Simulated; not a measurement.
# Ge5Au: one candidate of a structure search, part 2 of 3

Where does this trial cell of Ge5Au go when cell and atoms are let free?

DFT PBE, scalar-relativistic, plane waves, PAW. Earlier steps stand in the parts before.

## Step 3: Full relaxation

Contents of input.yaml:

```yaml
crystal:
  lattice:
    - [4.77991864, 0.0, 0.0]
    - [-2.38995932, 4.13953097, 0.0]
    - [0.0, 0.0, 5.86018025]
  atoms:
    - { symbol: Ge, position: [0.0, 0.0, 0.0] }
    - { symbol: Ge, position: [0.33333333, 0.66666667, 0.25] }
    - { symbol: Ge, position: [0.33333333, 0.66666667, 0.75] }
    - { symbol: Ge, position: [0.66666667, 0.33333333, 0.25] }
    - { symbol: Ge, position: [0.66666667, 0.33333333, 0.75] }
    - { symbol: Au, position: [0.0, 0.0, 0.5] }
basis:
  ecutwfc: 420
kpoints:
  mp_grid: { grid: [9, 9, 6] }
hamiltonian:
  xc: pbe
scf:
  occupations: { method: gaussian, width: 0.1 }
output:
  forces: true
  stress: true
  eigenvalues: true
relax:
  adjacent_minimum: "off"
  f_tol: 0.01
  max_steps: 80
  cell: { stress_tol: 0.05 }
```

Launch:

```
> dft run input.yaml --threads 1 --pin off --max-ram 2048MiB --backend cpu --events-out ev --progress --plain --runs-dir out
```

Standard output:

```text
Warning: RAYON_NUM_THREADS=1 ignored (pool sized by the plan → 1); use --threads N
Engine: dft, aarch64-unknown-linux-gnu
Pseudopotentials: kind: paw
Pseudopotential: Ge, paw, valence charge 14, recommended cutoff 420 eV (normal), Ge.paw
Pseudopotential: Au, paw, valence charge 19, recommended cutoff 420 eV (normal), Au.paw
Functional definition: PBE
  parameter kappa = 0.804
  parameter beta = 0.06672455060314922
  exchange = pbe_x(kappa = kappa, mu = beta*pi^2/3)
  correlation = pbe_c(beta = beta)
Crystal: 6 atoms, lattice volume = 115.953 Å³
Basis set: ecut = 420 eV, 2245 PW (Γ), exchange–correlation on 64×64×80 points (8 copies of the dense FFT grid, shifted against one another)
Bands: 54, of which v1, the nominal top of the filled ones, is band 45 counted from 1 (44 counted from 0)
Symmetry: 24 space group operations
Space group: P6/mmm (ITA 191), of the structure as read, at distance tolerance 4.9e-5 Å
k-points: 48 of 486
Non-local potential: Ge, projectors of the file, l = 0: 2, l = 1: 2, l = 2: 3, l = 3: 1
Non-local potential: Au, projectors of the file, l = 0: 3, l = 1: 2, l = 2: 2, l = 3: 1
PAW form: soft (Blöchl's): semilocal exchange-correlation on the pseudo side does not see the compensation charge
PAW one-centre angular grid: Ge, 590 points (default); XC on 64 Gauss nodes
PAW one-centre angular grid: Au, 590 points (default); XC on 64 Gauss nodes
Initial density: superposition of atomic densities (neutral atoms: chi_scale 0, normalization atom), corrected by the library's trained network
Initial wavefunctions: pseudopotential atomic-orbital guess
Functional: x = pbe(κ = 0.804, μ = 0.2195149727645171), c = pbe(β = 0.06672455060314922)
SCF iter   1: F=—  HF=-34622.332679 eV  |F-HF|=—  |Δ(HF+E_count)|=         —  Δρ=1.58e-3  dr2=2.76e-3  ethr=1.77e-3  ⟨swp⟩=5.6  Hψ=8518  notcnv=0  defer=8
preconditioner: auto → Kerker (q_TF=auto, 2.611 Å⁻¹)  [metal: Δε(μ)=0.036 eV  Ē_g=20.357 eV  σ=0.100 eV  W_gap=0.20  n_scr=22 (ndim 8)  ℏωp=31.0 eV  f_vac=0.000  D(μ)=3.53/eV (n_scr^D=22)]
SCF iter   2: F=—  HF=-34622.333819 eV  |F-HF|=—  |Δ(HF+E_count)|=   1.14e-3  Δρ=9.22e-4  dr2=8.72e-4  ethr=3.10e-6  ⟨swp⟩=2.0  Hψ=3613  notcnv=0  defer=9
SCF iter   3: F=—  HF=-34622.334018 eV  |F-HF|=—  |Δ(HF+E_count)|=   2.00e-4  Δρ=2.44e-4  dr2=1.03e-4  ethr=9.80e-7  ⟨swp⟩=2.0  Hψ=3156  notcnv=0  defer=9
SCF iter   4: F=—  HF=-34622.334015 eV  |F-HF|=—  |Δ(HF+E_count)|=   3.24e-6  Δρ=7.97e-5  dr2=1.89e-5  ethr=1.15e-7  ⟨swp⟩=2.0  Hψ=4399  notcnv=0  defer=9
SCF iter   5: F=—  HF=-34622.334094 eV  |F-HF|=—  |Δ(HF+E_count)|=   7.90e-5  Δρ=3.36e-5  dr2=3.23e-6  ethr=2.13e-8  ⟨swp⟩=2.0  Hψ=4394  notcnv=0  defer=9
SCF iter   6: F=—  HF=-34622.334093 eV  |F-HF|=—  |Δ(HF+E_count)|=   9.90e-7  Δρ=1.46e-5  dr2=2.99e-7  ethr=3.63e-9  ⟨swp⟩=2.0  Hψ=4399  notcnv=0  defer=9
SCF iter   7: F=-34622.334093 eV  HF=-34622.334093 eV  |F-HF|=8.05e-9  |Δ(HF+E_count)|=   9.15e-9  Δρ=3.03e-6  dr2=1.84e-8  ethr=1.12e-10  ⟨swp⟩=7.2  Hψ=9372  notcnv=0
SCF 1 converged in 7 iterations: F = -34622.334093 eV  dr2 = 1.84e-8
relax step   1: F+E_penalty+E_count = -34622.33409278 eV  Δ(F+E_penalty+E_count) = +0.000e0 eV  max|allowed force component| = 1.757e-1 eV/Å  Δτ_max = 0.0000 Å  P = +0.014 GPa  Ω = 115.953 Å³  (7 SCF iters, dr2 threshold 1.00e-7 eV, accepted)
Crystal: 6 atoms, lattice volume = 115.843 Å³
Basis set: ecut = 420 eV, 2227 PW (Γ), exchange–correlation on 64×64×80 points (8 copies of the dense FFT grid, shifted against one another)
Initial density: handed on by an earlier stage of this run
Initial wavefunctions: those handed on with the density
iter 1 solved again at ethr=2.84e-5 eV; its pass at ethr=3.10e-3 eV (dr2=2.53e-2 eV) is discarded
SCF iter   1: F=—  HF=-34622.361027 eV  |F-HF|=—  |Δ(HF+E_count)|=         —  Δρ=3.48e-3  dr2=2.54e-2  ethr=2.84e-5  ⟨swp⟩=1.1  Hψ=11232  notcnv=0
preconditioner: auto → Kerker (q_TF=auto, 2.611 Å⁻¹)  [metal: Δε(μ)=0.060 eV  Ē_g=20.382 eV  σ=0.100 eV  W_gap=0.31  n_scr=22 (ndim 8)  ℏωp=31.1 eV  f_vac=0.000  D(μ)=2.73/eV (n_scr^D=20)]
SCF iter   2: F=—  HF=-34622.357815 eV  |F-HF|=—  |Δ(HF+E_count)|=   3.21e-3  Δρ=1.98e-3  dr2=1.09e-2  ethr=2.84e-5  ⟨swp⟩=1.0  Hψ=2593  notcnv=0
SCF iter   3: F=—  HF=-34622.355743 eV  |F-HF|=—  |Δ(HF+E_count)|=   2.07e-3  Δρ=4.61e-4  dr2=5.40e-4  ethr=1.23e-5  ⟨swp⟩=2.1  Hψ=3224  notcnv=0
SCF iter   4: F=—  HF=-34622.355636 eV  |F-HF|=—  |Δ(HF+E_count)|=   1.07e-4  Δρ=2.18e-4  dr2=9.62e-5  ethr=6.07e-7  ⟨swp⟩=2.0  Hψ=4545  notcnv=0
SCF iter   5: F=—  HF=-34622.355595 eV  |F-HF|=—  |Δ(HF+E_count)|=   4.11e-5  Δρ=7.88e-5  dr2=1.41e-5  ethr=1.08e-7  ⟨swp⟩=2.0  Hψ=4547  notcnv=0
SCF iter   6: F=—  HF=-34622.355595 eV  |F-HF|=—  |Δ(HF+E_count)|=   2.72e-7  Δρ=3.78e-5  dr2=1.85e-6  ethr=1.58e-8  ⟨swp⟩=2.0  Hψ=4547  notcnv=0
SCF iter   7: F=-34622.355594 eV  HF=-34622.355594 eV  |F-HF|=1.96e-8  |Δ(HF+E_count)|=   2.29e-7  Δρ=8.69e-6  dr2=1.08e-7  ethr=6.74e-10  ⟨swp⟩=5.1  Hψ=9490  notcnv=0
SCF 2 converged in 7 iterations: F = -34622.355594 eV  dr2 = 1.08e-7
relax step   2: F+E_penalty+E_count = -34622.35559432 eV  Δ(F+E_penalty+E_count) = -2.150e-2 eV  max|allowed force component| = 8.668e-3 eV/Å  Δτ_max = 0.0506 Å  P = +0.175 GPa  Ω = 115.843 Å³  energy of the carried Pulay correction = +2.431e-5 eV  (7 SCF iters, dr2 threshold 6.00e-7 eV, accepted)
Crystal: 6 atoms, lattice volume = 116.465 Å³
Basis set: ecut = 420 eV, 2251 PW (Γ), exchange–correlation on 64×64×80 points (8 copies of the dense FFT grid, shifted against one another)
iter 1 solved again at ethr=1.27e-6 eV; its pass at ethr=3.10e-3 eV (dr2=1.13e-3 eV) is discarded
SCF iter   1: F=—  HF=-34622.355920 eV  |F-HF|=—  |Δ(HF+E_count)|=         —  Δρ=6.16e-4  dr2=1.34e-3  ethr=1.27e-6  ⟨swp⟩=2.2  Hψ=10840  notcnv=0
preconditioner: auto → Kerker (q_TF=auto, 2.609 Å⁻¹)  [metal: Δε(μ)=0.054 eV  Ē_g=20.356 eV  σ=0.100 eV  W_gap=0.28  n_scr=22 (ndim 8)  ℏωp=31.0 eV  f_vac=0.000  D(μ)=2.75/eV (n_scr^D=20)]
SCF iter   2: F=—  HF=-34622.355727 eV  |F-HF|=—  |Δ(HF+E_count)|=   1.93e-4  Δρ=2.74e-4  dr2=3.25e-4  ethr=1.27e-6  ⟨swp⟩=2.0  Hψ=2889  notcnv=0
SCF iter   3: F=—  HF=-34622.355671 eV  |F-HF|=—  |Δ(HF+E_count)|=   5.63e-5  Δρ=1.15e-4  dr2=6.50e-5  ethr=3.65e-7  ⟨swp⟩=1.8  Hψ=2693  notcnv=0
SCF iter   4: F=—  HF=-34622.355648 eV  |F-HF|=—  |Δ(HF+E_count)|=   2.26e-5  Δρ=4.46e-5  dr2=3.92e-6  ethr=7.30e-8  ⟨swp⟩=2.0  Hψ=3002  notcnv=0
SCF iter   5: F=—  HF=-34622.355647 eV  |F-HF|=—  |Δ(HF+E_count)|=   1.42e-6  Δρ=2.11e-5  dr2=9.42e-7  ethr=4.40e-9  ⟨swp⟩=2.0  Hψ=4544  notcnv=0
SCF iter   6: F=-34622.355647 eV  HF=-34622.355647 eV  |F-HF|=5.50e-8  |Δ(HF+E_count)|=   2.49e-7  Δρ=1.00e-5  dr2=1.26e-7  ethr=2.17e-10  ⟨swp⟩=2.1  Hψ=9515  notcnv=0
SCF 3 converged in 6 iterations: F = -34622.355647 eV  dr2 = 1.26e-7
relax step   3: F+E_penalty+E_count = -34622.35564669 eV  Δ(F+E_penalty+E_count) = -5.237e-5 eV  max|allowed force component| = 1.062e-4 eV/Å  Δτ_max = 0.0043 Å  P = -0.197 GPa  Ω = 116.465 Å³  energy of the carried Pulay correction = -1.122e-4 eV  (6 SCF iters, dr2 threshold 1.93e-7 eV, accepted)
Crystal: 6 atoms, lattice volume = 116.190 Å³
iter 1 solved again at ethr=2.02e-7 eV; its pass at ethr=3.10e-3 eV (dr2=1.80e-4 eV) is discarded
SCF iter   1: F=—  HF=-34622.355977 eV  |F-HF|=—  |Δ(HF+E_count)|=         —  Δρ=2.52e-4  dr2=2.14e-4  ethr=2.02e-7  ⟨swp⟩=2.6  Hψ=10722  notcnv=0
preconditioner: auto → Kerker (q_TF=auto, 2.610 Å⁻¹)  [metal: Δε(μ)=0.048 eV  Ē_g=20.365 eV  σ=0.100 eV  W_gap=0.25  n_scr=22 (ndim 8)  ℏωp=31.0 eV  f_vac=0.000  D(μ)=2.83/eV (n_scr^D=20)]
SCF iter   2: F=—  HF=-34622.355955 eV  |F-HF|=—  |Δ(HF+E_count)|=   2.19e-5  Δρ=1.00e-4  dr2=3.88e-5  ethr=2.02e-7  ⟨swp⟩=2.0  Hψ=2978  notcnv=0
SCF iter   3: F=—  HF=-34622.355926 eV  |F-HF|=—  |Δ(HF+E_count)|=   2.86e-5  Δρ=4.63e-5  dr2=7.18e-6  ethr=4.36e-8  ⟨swp⟩=1.9  Hψ=2705  notcnv=0
SCF iter   4: F=—  HF=-34622.355925 eV  |F-HF|=—  |Δ(HF+E_count)|=   1.66e-6  Δρ=1.40e-5  dr2=3.46e-7  ethr=8.06e-9  ⟨swp⟩=2.0  Hψ=4737  notcnv=0
SCF iter   5: F=-34622.355925 eV  HF=-34622.355925 eV  |F-HF|=6.13e-8  |Δ(HF+E_count)|=   1.60e-7  Δρ=6.32e-6  dr2=9.45e-8  ethr=1.51e-10  ⟨swp⟩=4.2  Hψ=8235  notcnv=0
SCF 4 converged in 5 iterations: F = -34622.355925 eV  dr2 = 9.45e-8
relax step   4: F+E_penalty+E_count = -34622.35592456 eV  Δ(F+E_penalty+E_count) = -2.779e-4 eV  max|allowed force component| = 1.403e-4 eV/Å  Δτ_max = 0.0002 Å  P = -0.028 GPa  Ω = 116.190 Å³  energy of the carried Pulay correction = -5.210e-5 eV  (5 SCF iters, dr2 threshold 1.35e-7 eV, accepted)
Crystal: 6 atoms, lattice volume = 116.137 Å³
iter 1 solved again at ethr=1.92e-8 eV; its pass at ethr=3.10e-3 eV (dr2=1.71e-5 eV) is discarded
SCF iter   1: F=—  HF=-34622.355993 eV  |F-HF|=—  |Δ(HF+E_count)|=         —  Δρ=8.44e-5  dr2=1.48e-5  ethr=1.92e-8  ⟨swp⟩=2.2  Hψ=10678  notcnv=0
preconditioner: auto → Kerker (q_TF=auto, 2.610 Å⁻¹)  [metal: Δε(μ)=0.008 eV  Ē_g=20.366 eV  σ=0.100 eV  W_gap=0.04  n_scr=22 (ndim 8)  ℏωp=31.0 eV  f_vac=0.000  D(μ)=2.83/eV (n_scr^D=20)]
SCF iter   2: F=—  HF=-34622.355979 eV  |F-HF|=—  |Δ(HF+E_count)|=   1.48e-5  Δρ=4.62e-5  dr2=3.92e-6  ethr=1.67e-8  ⟨swp⟩=1.9  Hψ=2726  notcnv=0
SCF iter   3: F=—  HF=-34622.355976 eV  |F-HF|=—  |Δ(HF+E_count)|=   2.73e-6  Δρ=1.64e-5  dr2=5.83e-7  ethr=4.41e-9  ⟨swp⟩=1.5  Hψ=2633  notcnv=0
SCF iter   4: F=—  HF=-34622.355976 eV  |F-HF|=—  |Δ(HF+E_count)|=   1.46e-7  Δρ=4.84e-6  dr2=2.74e-8  ethr=6.56e-10  ⟨swp⟩=2.0  Hψ=4304  notcnv=0
SCF iter   5: F=-34622.355976 eV  HF=-34622.355976 eV  |F-HF|=2.25e-9  |Δ(HF+E_count)|=   1.70e-8  Δρ=2.27e-6  dr2=6.70e-9  ethr=8.77e-12  ⟨swp⟩=4.0  Hψ=8663  notcnv=0
SCF 5 converged in 5 iterations: F = -34622.355976 eV  dr2 = 6.70e-9
relax step   5: F+E_penalty+E_count = -34622.35597573 eV  Δ(F+E_penalty+E_count) = -5.117e-5 eV  max|allowed force component| = 1.312e-3 eV/Å  Δτ_max = 0.0002 Å  P = +0.006 GPa  Ω = 116.137 Å³  energy of the carried Pulay correction = -4.035e-5 eV  (5 SCF iters, dr2 threshold 7.80e-9 eV, accepted)
Basis set: ecut = 420 eV, 2251 PW (Γ), exchange–correlation on 72×72×80 points (8 copies of the dense FFT grid, shifted against one another)
Initial wavefunctions: pseudopotential atomic-orbital guess (no wavefunctions were taken with the density)
iter 1 solved again at ethr=1.13e-8 eV; its pass at ethr=3.10e-3 eV (dr2=1.00e-5 eV) is discarded
SCF iter   1: F=—  HF=-34622.355515 eV  |F-HF|=—  |Δ(HF+E_count)|=         —  Δρ=3.04e-4  dr2=2.22e-6  ethr=1.13e-8  ⟨swp⟩=3.6  Hψ=14501  notcnv=0
preconditioner: auto → Kerker (q_TF=auto, 2.610 Å⁻¹)  [metal: Δε(μ)=0.008 eV  Ē_g=20.366 eV  σ=0.100 eV  W_gap=0.04  n_scr=22 (ndim 8)  ℏωp=31.0 eV  f_vac=0.000  D(μ)=2.82/eV (n_scr^D=20)]
SCF iter   2: F=—  HF=-34622.355874 eV  |F-HF|=—  |Δ(HF+E_count)|=   3.59e-4  Δρ=1.54e-4  dr2=5.73e-7  ethr=2.49e-9  ⟨swp⟩=1.0  Hψ=2592  notcnv=0
SCF iter   3: F=—  HF=-34622.356007 eV  |F-HF|=—  |Δ(HF+E_count)|=   1.33e-4  Δρ=8.82e-7  dr2=8.32e-10  ethr=6.44e-10  ⟨swp⟩=1.0  Hψ=2592  notcnv=0
SCF iter   4: F=—  HF=-34622.356007 eV  |F-HF|=—  |Δ(HF+E_count)|=  6.04e-10  Δρ=3.62e-7  dr2=4.07e-10  ethr=1.00e-12  ⟨swp⟩=5.8  Hψ=10324  notcnv=0
SCF iter   5: F=—  HF=-34622.356007 eV  |F-HF|=—  |Δ(HF+E_count)|=  6.55e-11  Δρ=2.07e-7  dr2=1.82e-10  ethr=1.00e-12  ⟨swp⟩=1.0  Hψ=2592  notcnv=0
SCF iter   6: F=-34622.356007 eV  HF=-34622.356007 eV  |F-HF|=2.18e-11  |Δ(HF+E_count)|=  2.18e-11  Δρ=1.16e-7  dr2=2.36e-11  ethr=1.00e-12  ⟨swp⟩=3.0  Hψ=8192  notcnv=0
SCF 6 converged in 6 iterations: F = -34622.356007 eV  dr2 = 2.36e-11
relax step   6: F+E_penalty+E_count = -34622.35600745 eV  Δ(F+E_penalty+E_count) = -3.172e-5 eV  max|allowed force component| = 1.329e-3 eV/Å  Δτ_max = 0.0000 Å  P = +0.006 GPa  Ω = 116.137 Å³  stress off target by 2.96e-2 GPa  SCF on the basis re-selected at this cell (its energy is not comparable with the rows above)  (6 SCF iters)
basis re-selected at this cell: Δ(F+E_penalty+E_count) = -3.172e-5 eV, ΔP = -0.000 GPa vs the last step (what re-selecting the basis moved, of the pressure what is left beyond the Pulay correction that the steps carried, after the strain that the cell walked since its last selection, with what the two solves' SCF thresholds leave and, on support functions, any second-order correction that the steps lacked; it is no measure of the basis error at this ecutwfc). The dense FFT grid was sized anew with the basis: this SCF ran on 36×36×40 points, the steps before it on 32×32×40, so part of this shift can come from that change (see relax.cell in the input reference). This SCF's stress stands 2.96e-2 GPa from its target on what of the cell is left free (relax.cell.stress_tol is 5.00e-2 GPa) and its largest allowed force component is 1.33e-3 eV/Å (relax.f_tol is 1.00e-2 eV/Å): within both
SCF converged after 6 iterations
Free energy (F): -34622.356007 eV
Harris-Foulkes:  -34622.356007 eV  (|F-HF|=2.18e-11)
Internal energy: -34622.341902 eV  (E = F + TS)
E sigma→0 (E₀):  -34622.348955 eV
Entropy (-TS):   -0.014105 eV (-2.351 meV/atom)
Fermi energy:    11.862085 eV
--- Per-component energies (eV) ---
  E_band       = -881.325476
  E_kinetic    = 1154.219423
  E_local      = -12853.056818  (includes V_loc(G=0)·N_el)
  E_nonlocal   = 2148.623263
  E_hartree    = 5578.763507
  E_xc         = -605.031083
  E_vxc        = -596.430506  (∫ρ·V_xc dr)
  E_paw        = -19787.438627  (= ΣΔE_a)
  E_vpaw       = -1892.210755  (= ΣTr[D̂ρ^β])
  E_aug_tail   = 0.002848  (compensation charges beyond the density's cutoff)
  E_ewald      = -10258.424415
  E_smearing   = -0.014105  (= −TS)
  E_closure    = 0.000000  (closes the sum)
  Σ components = -34622.356007   (vs F -34622.356007, Δ=0.00e0)
--- Forces (eV/Å), atoms counted from 1 ---
  atom   1  Ge     0.00000000    -0.00000000     0.00000000
  atom   2  Ge     0.00000000     0.00000000     0.00132875
  atom   3  Ge    -0.00000000     0.00000000    -0.00132875
  atom   4  Ge     0.00000000    -0.00000000     0.00132875
  atom   5  Ge    -0.00000000    -0.00000000    -0.00132875
  atom   6  Au     0.00000000     0.00000000     0.00000000
  max |Σ_I F_I| component: 5.09e-17 eV/Å
--- Stress (GPa, compression-positive) ---
       -0.006458       0.000000       0.000000
        0.000000      -0.006458       0.000000
        0.000000       0.000000       0.029618
  P = ⅓ Tr σ = 0.0056 GPa (0.056 kbar)
--- Band table (eV; the first three rows and the last of 48) ---
  k-point 0: bands = ["-93.5938", "-45.0672", "-45.0268", "-45.0268", "-13.0168", "-13.0168", "-13.0161", "-13.0161", "-13.0143", "-12.8543", "-12.7985", "-12.7985", "-12.7959", "-12.7959", "-12.7935", "-12.7935", "-12.7856", "-12.7537", "-12.7537", "-12.7531", "-12.7531", "-12.7470", "-12.7470", "-12.7458", "-12.7389", "-12.7389", "-12.7160", "-12.7160", "-12.6655", "-0.6908", "2.7573", "3.9390", "5.8725", "6.8646", "6.8646", "7.5301", "7.5301", "7.6907", "8.6940", "9.1011", "9.8457", "9.8457", "10.2923", "10.2923", "11.2841", "11.2841", "11.6452", "12.2874", "13.9839", "15.0262", "15.0262", "15.6023", "15.6023", "16.5257"]
  k-point 1: bands = ["-93.5938", "-45.0672", "-45.0268", "-45.0268", "-13.0167", "-13.0167", "-13.0161", "-13.0161", "-13.0139", "-12.8479", "-12.7983", "-12.7983", "-12.7949", "-12.7949", "-12.7926", "-12.7926", "-12.7784", "-12.7560", "-12.7560", "-12.7522", "-12.7511", "-12.7511", "-12.7466", "-12.7466", "-12.7391", "-12.7391", "-12.7182", "-12.7182", "-12.6727", "-0.5712", "2.0949", "4.5885", "5.9803", "6.8940", "6.8940", "7.4739", "7.4739", "8.0633", "8.3218", "8.5707", "10.0621", "10.0621", "10.2079", "10.2079", "11.2595", "11.2595", "12.0450", "12.4180", "13.9330", "13.9330", "14.7491", "15.3359", "16.8109", "16.8109"]
  k-point 2: bands = ["-93.5938", "-45.0672", "-45.0268", "-45.0268", "-13.0164", "-13.0164", "-13.0161", "-13.0161", "-13.0131", "-12.8314", "-12.7978", "-12.7978", "-12.7948", "-12.7948", "-12.7878", "-12.7878", "-12.7688", "-12.7616", "-12.7616", "-12.7600", "-12.7464", "-12.7464", "-12.7455", "-12.7455", "-12.7394", "-12.7394", "-12.7237", "-12.7237", "-12.6912", "-0.2163", "1.1697", "5.4878", "6.2928", "6.9562", "6.9562", "7.3754", "7.3754", "7.5039", "7.7220", "9.1288", "10.0349", "10.0349", "10.6183", "10.6183", "11.2229", "11.2229", "11.8171", "12.7652", "12.7652", "13.0998", "13.9875", "16.6771", "18.0547", "18.2958"]
  k-point 47: bands = ["-93.5938", "-45.0672", "-45.0269", "-45.0269", "-13.0145", "-13.0145", "-13.0139", "-13.0139", "-13.0125", "-12.8445", "-12.8421", "-12.8141", "-12.8141", "-12.7964", "-12.7964", "-12.7910", "-12.7744", "-12.7625", "-12.7625", "-12.7489", "-12.7489", "-12.7366", "-12.7366", "-12.7357", "-12.7234", "-12.7147", "-12.7147", "-12.6956", "-12.6944", "2.7035", "2.7035", "2.9121", "2.9121", "3.0899", "5.4906", "7.4458", "7.8850", "7.8850", "7.9132", "7.9132", "10.7210", "11.7370", "11.7370", "12.4221", "12.4221", "13.3702", "13.4236", "13.4236", "13.4934", "13.4934", "15.2681", "16.4867", "18.0472", "18.0472"]
--- Relaxed structure (5 steps of the walk, 5 accepted, 1 SCFs on fresh bases) ---
  F+E_penalty+E_count = -34622.35600745 eV   max|allowed force component| = 1.329e-3 eV/Å   (the final SCF, on the basis selected at the relaxed cell)
  cell:  # Å, volume = 116.1368 Å³
    - [4.792067887119039, 0.0, 0.0]
    - [-2.3960339435595195, 4.150052526904707, 0.0]
    - [0.0, 0.0, 5.839739601304346]
  atoms:
    - { symbol: Ge, position: [3.52280698223265e-35, 1.5831531793346336e-34, 1.4646763124468016e-19] }
    - { symbol: Ge, position: [0.3333333333333333, 0.6666666666666666, 0.25935383760542996] }
    - { symbol: Ge, position: [0.3333333333333333, 0.6666666666666666, 0.7406461623945702] }
    - { symbol: Ge, position: [0.6666666666666666, 0.3333333333333333, 0.25935383760542996] }
    - { symbol: Ge, position: [0.6666666666666666, 0.3333333333333333, 0.7406461623945702] }
    - { symbol: Au, position: [-7.857129529991072e-35, 8.852734104850806e-35, 0.5] }
```

Wall time 1.9 min (1 thread of Arm Neoverse V1, shared host); peak memory 0.52 GiB.

Step by step:

| step | E - E(step 1) (eV/cell) | largest force component (eV/Å) | pressure (GPa) | volume (Å³) |
| --- | --- | --- | --- | --- |
| 1 | 0.0000 | 0.1757 | 0.01 | 115.95 |
| 2 | -0.0215 | 0.0087 | 0.18 | 115.84 |
| 3 | -0.0216 | 0.0001 | -0.20 | 116.46 |
| 4 | -0.0218 | 0.0001 | -0.03 | 116.19 |
| 5 | -0.0219 | 0.0013 | 0.01 | 116.14 |
| 6 | -0.0219 | 0.0013 | 0.01 | 116.14 |

Step 1 is the start. Step 6 repeats the geometry before it on a plane-wave basis chosen anew for that cell, so its energy need not be comparable with the rows above.

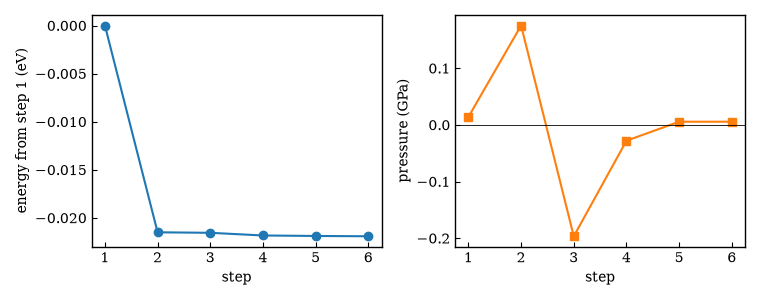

Energy and pressure along the relaxation.

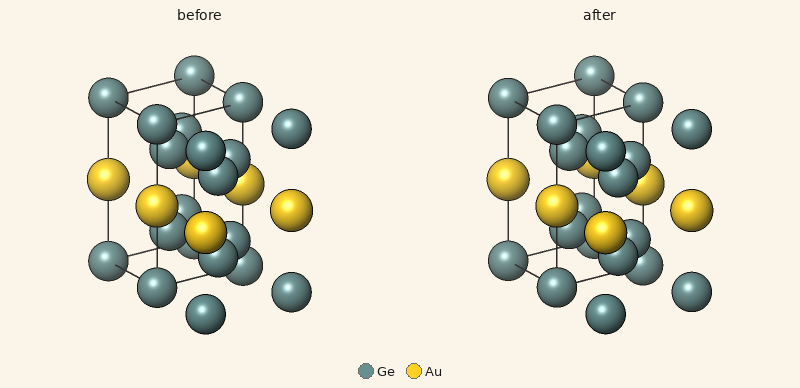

The structure before (left) and after (right) the relaxation, drawn at the same scale. The change is too small to see at this scale.

|  | before | after | change |
| --- | --- | --- | --- |
| a (Å) | 4.780 | 4.792 | +0.3 % |
| b (Å) | 4.780 | 4.792 | +0.3 % |
| c (Å) | 5.860 | 5.840 | -0.3 % |
| volume (Å³/atom) | 19.33 | 19.36 | +0.2 % |
| shortest distance (Å) | 2.760 | 2.767 | +0.3 % |
| space group (0.01 Å) | P6/mmm | P6/mmm | same |

The run keeps the 24 symmetry operations of the start, so it could not have lowered the symmetry.

(Continued in part 3 of 3.)
